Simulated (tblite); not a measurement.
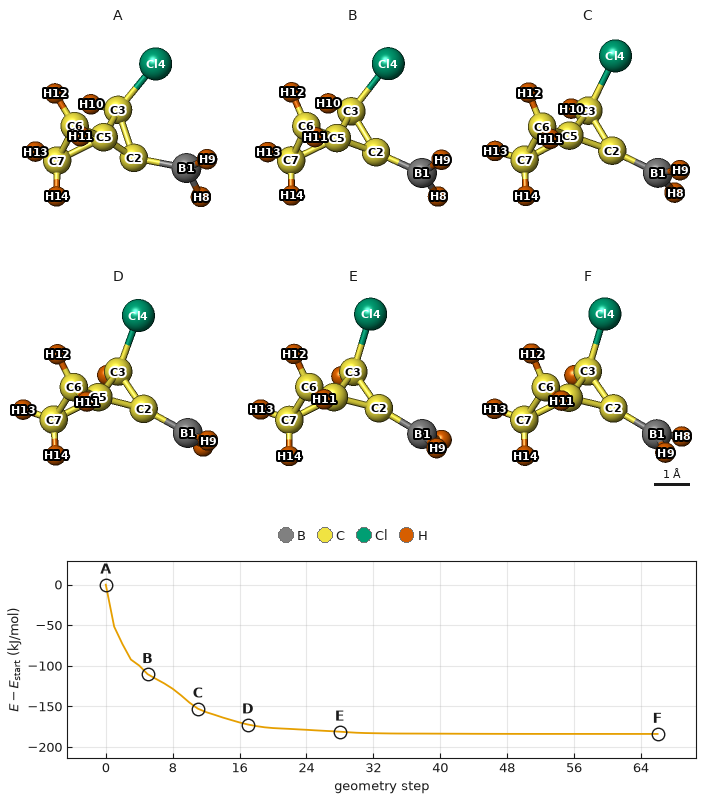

Frames of a relaxation of C5H7BCl (multiplicity 2), marked on the history of the run. The picture is a ball-and-stick view, seen at a tilt.

The calculation used tblite 0.8.0, GFN2-xTB geometry optimisation, gas phase. 

**Describe the path.**

Over 66 geometry steps the energy falls by 183.8 kJ/mol. The largest move after the best rigid fit is that of H9, 1.03 Å. By element the largest moves are H 1.03 Å, Cl 0.73 Å, C 0.45 Å, B 0.25 Å. Near-neighbour distances that change, for instance: C5–C6 1.379 → 1.501 Å, B1–C2 1.576 → 1.485 Å, C2–C5 1.373 → 1.428 Å, C6–H11 1.122 → 1.080 Å. Bond angles that change, for instance: B1–C2–C3 119.4° → 148.1°, C2–C5–C6 166.1° → 138.0°, C2–C5–C7 113.8° → 141.4°. From step 0 to 5: C2 moves most (0.27 Å), energy −110.2 kJ/mol. From step 5 to 11: H10 moves most (0.36 Å), energy −42.4 kJ/mol. From step 11 to 17: H9 moves most (0.29 Å), energy −19.6 kJ/mol. From step 17 to 28: H9 moves most (0.28 Å), energy −8.82 kJ/mol. From step 28 to 66: H8 moves most (0.22 Å), energy −2.77 kJ/mol.

```csv
step,"E − E(0), kJ/mol"
0,0.00
1,-51.68
2,-73.33
3,-92.21
4,-99.66
5,-110.20
6,-116.04
7,-121.65
8,-128.19
9,-136.27
10,-145.16
13,-160.21
16,-169.68
19,-175.64
22,-177.60
25,-179.34
28,-181.03
31,-182.69
34,-183.22
37,-183.35
39,-183.42
42,-183.54
45,-183.66
48,-183.72
51,-183.76
54,-183.77
57,-183.77
60,-183.79
63,-183.79
66,-183.81
```

Timing: the GFN2-xTB geometry optimisation behind this (14 atoms in its input) needed 0.31 s (wall time) on one thread of Arm Neoverse V2, with a peak memory of 0.18 GiB. The host was shared, so the time is rough.
